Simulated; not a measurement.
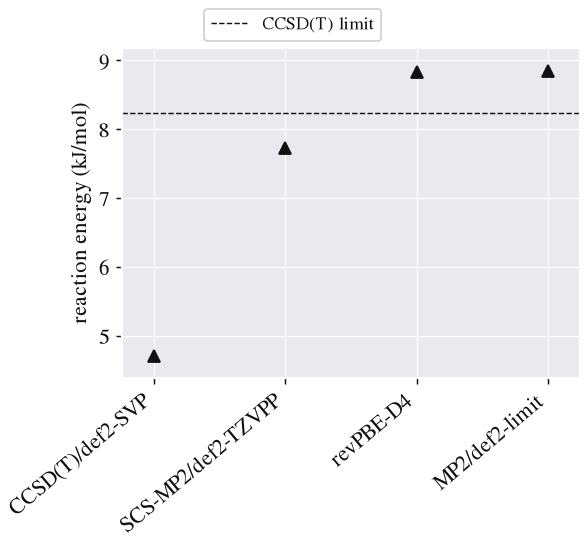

Electronic reaction energy of CH₇FOSi₂ (CO[SiH](F)[SiH3]) + AlHOF₂ ([OH][Al]([F])[F]) → CH₃AlF₂O (C[O][Al]([F])[F]) + Si₂H₅OF (O[SiH](F)[SiH3]) (SMILES in brackets) at several levels (functionals in def2-TZVPP unless a basis is named), isolated molecules at PBE0-D4 triple-zeta geometries, minima by their frequencies, no zero-point or thermal terms. The line is frozen-core CCSD(T) at the basis limit (MP2 extrapolated from triple and quadruple zeta, plus CCSD(T) less MP2 in a smaller set). The distance of CCSD(T)/def2-SVP and SCS-MP2/def2-TZVPP to the limit includes basis error.

Which level comes closest to the line (CCSD(T) limit), and which misses most?

Closest SCS-MP2/def2-TZVPP (7.7 kJ/mol), against 8.2 kJ/mol; farthest CCSD(T)/def2-SVP (4.7 kJ/mol).

Give the values.

| level | kJ/mol | less CCSD(T) limit |
| --- | --- | --- |
| CCSD(T)/def2-SVP | 4.7 | −3.5 |
| SCS-MP2/def2-TZVPP | 7.7 | −0.5 |
| revPBE-D4 | 8.8 | 0.6 |
| MP2/def2-limit | 8.8 | 0.6 |
| CCSD(T) limit | 8.2 | 0.0 |

Note: one conformer of each flexible molecule.
